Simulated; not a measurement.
# CdH2: single-point calculation

System: CdH2 (Fm-3m, 3 atoms in the cell).
Method: DFT, LDA, plane waves, PAW, no spin polarisation.

The structure was built on a prototype by a generator. The geometry comes from this level: r2SCAN. It belongs to a series of runs on one base structure; here: drawn settings. Figures and captions count atoms from 1; the log counts them from 0 in places.

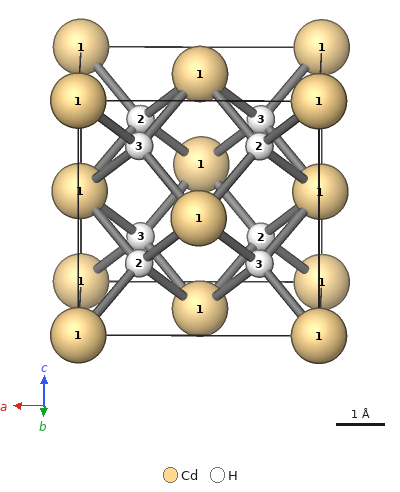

**Figure 1.** The structure as given in the input (ball-and-stick view of the cell 4 times as large as that of the calculation, set on its symmetry axes, seen at an oblique angle; atoms are numbered from 1 in the order of the input). An atom can appear more than once, as a periodic image. Near neighbours in the periodic cell (some may lie outside the picture): Cd has 8 H at 2.19 Å; H has 4 Cd at 2.19 Å.

Input file
```yaml
crystal:
  lattice:
    - [0.0, 2.5271675656, 2.5271675656]
    - [2.5271675656, 0.0, 2.5271675656]
    - [2.5271675656, 2.5271675656, 0.0]
  atoms:
    - { symbol: Cd, position: [0.0, 0.0, 0.0] }
    - { symbol: H, position: [0.25, 0.25, 0.25] }
    - { symbol: H, position: [0.75, 0.75, 0.75] }
kpoints:
  mp_grid: { grid: [4, 4, 4] }
hamiltonian:
  xc: lda
scf:
  occupations: { method: fermi_dirac, width: 0.02 }
output:
  optics:
    e_range: [0.5, 20]
    de: 0.05
    sigma: 0.15
    scissors: 0
    scheme: fermi_dirac
    drude_damping: 0.02
    bands: auto
    kdotp_interpolation: "off"
```

Machine: 4 threads of Arm Neoverse V2, 24 GiB of memory available, shared host.

Launched with:
```bash
dft run input.yaml --threads 4 --pin off --max-ram 3686MiB --backend cpu --events-out ev --progress --plain --runs-dir out
```

What the program printed
```
Engine: dft, aarch64-unknown-linux-gnu
Pseudopotentials: kind: paw
Pseudopotential: Cd, paw, valence charge 20, recommended cutoff 420 eV (normal), Cd.paw
Pseudopotential: H, paw, valence charge 1, recommended cutoff 420 eV (normal), H.paw
Functional definition: SPW92
  exchange = slater_x
  correlation = pw_c
Crystal: 3 atoms, lattice volume = 32.280 Å³
Basis set: ecut = 420 eV, 609 PW (Γ)
Bands: 15, of which v1, the nominal top of the filled ones, is band 11 counted from 1 (10 counted from 0)
Symmetry: 48 space group operations
Space group: Fm-3m (ITA 225), of the structure as read, at distance tolerance 3.2e-5 Å
k-points: 8 of 64
Non-local potential: Cd, projectors of the file, l = 0: 3, l = 1: 2, l = 2: 2, l = 3: 1
Non-local potential: H, projectors of the file, l = 0: 2, l = 1: 1
PAW form: soft (Blöchl's): semilocal exchange-correlation on the pseudo side does not see the compensation charge
PAW frozen core: Cd, regenerated for the run's functional, and the local potential with it (the file was generated under x = pbe(κ = 0.804, μ = 0.2195149727645171), c = pbe(β = 0.06672455060314922))
PAW one-centre angular grid: Cd, 590 points (default); XC on 64 Gauss nodes
PAW one-centre angular grid: H, 110 points (default); XC on 64 Gauss nodes
Initial density: superposition of atomic densities (neutral atoms: chi_scale 0, normalization atom), corrected by the library's trained network
Initial wavefunctions: pseudopotential atomic-orbital guess
Functional: x = slater, c = lda
SCF iter   1: F=—  HF=-8147.706630 eV  |F-HF|=—  |Δ(HF+E_count)|=         —  Δρ=2.13e-2  dr2=1.03e-1  ethr=1.77e-3  ⟨swp⟩=5.2  Hψ=588  notcnv=0
preconditioner: auto → LDOS  [insulator: Δε(μ)=0.739 eV  Ē_g=13.319 eV  σ=0.020 eV  W_gap=0.70  n_scr=14 (ndim 8)  ℏωp=24.5 eV  f_vac=0.044  D(μ)=1.13/eV (n_scr^D=14)  ε∞_Penn≈4.4  β→1.0]
SCF iter   2: F=—  HF=-8147.679341 eV  |F-HF|=—  |Δ(HF+E_count)|=   2.73e-2  Δρ=1.30e-2  dr2=3.54e-2  ethr=4.69e-4  ⟨swp⟩=2.0  Hψ=271  notcnv=0
SCF iter   3: F=—  HF=-8147.669427 eV  |F-HF|=—  |Δ(HF+E_count)|=   9.91e-3  Δρ=4.46e-3  dr2=4.61e-3  ethr=1.61e-4  ⟨swp⟩=2.1  Hψ=211  notcnv=0
SCF iter   4: F=—  HF=-8147.668087 eV  |F-HF|=—  |Δ(HF+E_count)|=   1.34e-3  Δρ=1.53e-3  dr2=5.53e-4  ethr=2.10e-5  ⟨swp⟩=2.4  Hψ=200  notcnv=0
SCF iter   5: F=—  HF=-8147.667894 eV  |F-HF|=—  |Δ(HF+E_count)|=   1.93e-4  Δρ=1.30e-4  dr2=4.29e-6  ethr=2.51e-6  ⟨swp⟩=2.0  Hψ=162  notcnv=0
SCF iter   6: F=—  HF=-8147.667917 eV  |F-HF|=—  |Δ(HF+E_count)|=   2.29e-5  Δρ=9.41e-6  dr2=1.48e-8  ethr=1.95e-8  ⟨swp⟩=2.0  Hψ=180  notcnv=0
SCF iter   7: F=—  HF=-8147.667903 eV  |F-HF|=—  |Δ(HF+E_count)|=   1.45e-5  Δρ=4.38e-7  dr2=2.41e-11  ethr=6.74e-11  ⟨swp⟩=2.0  Hψ=188  notcnv=0
SCF iter   8: F=-8147.667903 eV  HF=-8147.667903 eV  |F-HF|=9.09e-13  |Δ(HF+E_count)|=  4.55e-12  Δρ=2.52e-8  dr2=9.70e-14  ethr=1.00e-12  ⟨swp⟩=2.1  Hψ=241  notcnv=0
SCF 1 converged in 8 iterations: F = -8147.667903 eV  dr2 = 9.70e-14
  greatest PAW one-centre occupation: 1.000 electrons in one spin orbital (limit 2), on the Cd atom at site 0 (counted from 0), in its partial waves of l = 0
NSCF: frozen V_eff on 8 k-points
SCF converged after 8 iterations
Free energy (F): -8147.667903 eV
Harris-Foulkes:  -8147.667903 eV  (|F-HF|=9.09e-13)
Internal energy: -8147.666289 eV  (E = F + TS)
E sigma→0 (E₀):  -8147.667096 eV
Entropy (-TS):   -0.001613 eV (-0.538 meV/atom)
Fermi energy:    9.512329 eV
--- Per-component energies (eV) ---
  E_band       = -484.093468
  E_kinetic    = 529.372658
  E_local      = -3450.357763  (includes V_loc(G=0)·N_el)
  E_nonlocal   = 43.164513
  E_hartree    = 1589.487745
  E_xc         = -192.096592
  E_vxc        = -243.021332  (∫ρ·V_xc dr)
  E_paw        = -3948.020813  (= ΣΔE_a)
  E_vpaw       = -542.225061  (= ΣTr[D̂ρ^β])
  E_aug_tail   = -0.001988  (compensation charges beyond the density's cutoff)
  E_ewald      = -2719.980617
  E_core_change = 0.766569  (= ΣΔE_core)
  E_smearing   = -0.001613  (= −TS)
  E_closure    = -0.000000  (closes the sum)
  Σ components = -8147.667903   (vs F -8147.667903, Δ=0.00e0)
--- Band table (eV; the first three rows and the last of 8) ---
  k-point 0: bands = ["-93.0867", "-54.2250", "-54.2250", "-54.2250", "-0.4455", "0.5759", "0.5759", "0.5759", "0.8674", "0.8674", "9.6572", "19.5720", "19.5720", "19.5720", "19.9062"]
  k-point 1: bands = ["-93.0865", "-54.2279", "-54.2255", "-54.2255", "0.0468", "0.6465", "0.6465", "0.8930", "0.8930", "0.9929", "8.8176", "14.7403", "17.2771", "17.9100", "17.9100"]
  k-point 2: bands = ["-93.0864", "-54.2307", "-54.2260", "-54.2260", "-0.1787", "0.6255", "0.6255", "1.0193", "1.0193", "4.1102", "4.8508", "14.7544", "15.1785", "17.0330", "17.0330"]
  k-point 7: bands = ["-93.0863", "-54.2290", "-54.2290", "-54.2273", "0.2658", "0.2658", "0.5955", "0.9076", "1.0382", "6.1618", "6.1618", "8.6221", "11.3902", "18.4507", "18.4507"]
```

File optics_head.txt
```
# E[eV]	eps2_interband_xx	eps2_interband_yy	eps2_interband_zz	eps2_interband_xy	eps2_interband_xz	eps2_interband_yz	eps1_interband_xx	eps1_interband_yy	eps1_interband_zz	eps1_interband_xy	eps1_interband_xz	eps1_interband_yz	eps2_xx	eps2_yy	eps2_zz	eps2_xy	eps2_xz	eps2_yz	eps1_xx	eps1_yy	eps1_zz	eps1
# format = dft-optics/6
# intraband_term = drude
# n_periodic_directions = 3
# eps1_interband_at_0(xx yy zz xy xz yz) = 6.862937 6.862937 6.862937 0.000000 -0.000000 0.000000
# eps1_interband_at_0_completed(xx yy zz) = 6.872415 6.872415 6.872415
# k_sum = mesh_points (output.optics.kdotp_interpolation: off)
# f_sum_interband_n_eff(xx yy zz) = 16.069892 16.069892 16.069892
# f_sum_interband_n_eff_momentum_only(xx yy zz) = 7.459182 7.459182 7.459182
# fermi_ev = 9.512329
# fermi_mp_grid = 4 4 4
# fermi_mp_shift = 0 0 0
# occupation_method = fermi_dirac
# smearing_width_ev = 2e-2
# intraband_participation_number = 6.000000 of 64 mesh points
# drude_damping_ev = 2e-2
# drude_plasma_energy_squared_ev2(xx yy zz xy xz yz) = 0.012076 0.012076 0.012076 0.000000 -0.000000 -0.000000
# drude_plasma_energy_ev(xx yy zz) = 0.109892 0.109892 0.109892
# intraband_mesh_error_estimate(xx yy zz lowest highest) = -0.999630 -0.999630 -0.999630 -0.999630 -0.999630
# f_sum_intraband_n_eff(xx yy zz) = 0.000283 0.000283 0.000283
# unresolved_interband_energy_squared_ev2(xx yy zz xy xz yz) = 0.000000 0.000000 0.000000 0.000000 0.000000 0.000000
# f_sum_unresolved_interband_n_eff(xx yy zz) = 0.000000 0.000000 0.000000
# f_sum_n_eff(xx yy zz) = 16.070175 16.070175 16.070175 of n_electrons = 22.000000
# loss_f_sum_n_eff(xx yy zz) = 16.070175 16.070175 16.070175
# perfect_screening_sum(xx yy zz) = 1.000000 1.000000 1.000000
# perfect_screening_sum_on_rows(xx yy zz) = 1.032481 1.032481 1.032481
# perfect_screening_limit(xx yy zz) = 1.000000 1.000000 1.000000
# the maxima of the summed bands' own loss function (the loss_summed_bands columns) are measured between the rows too: peak_sampling_summed_bands says what part of their heights the rows count for, and missed_extrema_summed_bands lists those of which they count for under four fifths, the half width
# peak_sampling_summed_bands_xx(least_part_sampled least_sampled_at_ev n_extrema n_missed) = 8.739738e-1 4.4827208040309765 15 0
# peak_sampling_summed_bands_yy(least_part_sampled least_sampled_at_ev n_extrema n_missed) = 8.739738e-1 4.4827208040309765 15 0
# peak_sampling_summed_bands_zz(least_part_sampled least_sampled_at_ev n_extrema n_missed) = 8.739738e-1 4.4827208040309765 15 0
# peak_sampling_completed and missed_extrema_completed say the same of the loss function that is bounded in the bands left out (the loss_completed columns), of its maxima between two points that are bounded alone
# peak_sampling_completed_xx(least_part_sampled least_sampled_at_ev n_extrema n_missed) = 8.653540e-1 4.482066320217044 15 0
# peak_sampling_completed_yy(least_part_sampled least_sampled_at_ev n_extrema n_missed) = 8.653540e-1 4.482066320217044 15 0
# peak_sampling_completed_zz(least_part_sampled least_sampled_at_ev n_extrema n_missed) = 8.653540e-1 4.482066320217044 15 0
# n_bands = 54
# n_bands_set_by = photon_energy
# the loss_summed_bands columns' heights are not shown to be converged in n_bands (drawn for output.optics.bands)
# valid_up_to_ev = 57.045650
# evaluated_top_ev = 169.250000
# all_electron_strengths = true
# band_completion = completed
# the eps1, eps2 and loss_summed_bands columns, and eps_inf_summed_bands or eps1_interband_at_0, are the summed bands' own on every row. eps_inf is eps_inf_completed where that is given along all three axes. loss_summed_bands is the loss function of that eps1 and eps2 (beside carriers the total's).
# response = whole
# tolerance = 0.01
# method = lanczos_chains
# lanczos_steps = 4
# chains_run = together
# ended_by = wanted_rows_settled
# boundable_up_to_ev = 57.495644
# wanted_up_to_ev = 39.866056
# the run works to bound the rows up to wanted_up_to_ev and no higher ones, so that a peak of the completed columns over that energy may read nan with no warning: a higher spectra_wanted_up_to under output.optics.bands (a deck at auto types it in the place of auto) has the run work for it too
# bound_at_0(xx yy zz) = bounded bounded bounded
# rows_by_bound_xx(bounded bounds_too_wide limited_by_band_error limited_by_mesh_spread above_boundable_range not_finite) = 391 0 0 0 0 0
# rows_by_bound_yy(bounded bounds_too_wide limited_by_band_error limited_by_mesh_spread above_boundable_range not_finite) = 391 0 0 0 0 0
# rows_by_bound_zz(bounded bounds_too_wide limited_by_band_error limited_by_mesh_spread above_boundable_range not_finite) = 391 0 0 0 0 0
# bounded_ranges_ev_xx = 0.500000-20.000000
# bounded_ranges_ev_yy = 0.500000-20.000000
# bounded_ranges_ev_zz = 0.500000-20.000000
```

Key numbers

| quantity | value |
| --- | --- |
| outcome | converged |
| space group (tolerance 0.01 Å) | Fm-3m (225) |
| electrons treated | 22 |
| free energy | −8147.6679 eV |
| Fermi energy | 9.512 eV |
| band gap | none (metallic) |
| wall time | 2 s (CPU time 5.9 s) |
| peak memory | 0.3 GiB |

Remarks

Settings chosen away from the usual ones: drawn settings. The program warns: the optical spectrum is taken on partly filled bands. The k-point mesh is coarse for a cell of this size, so the results may not be converged.
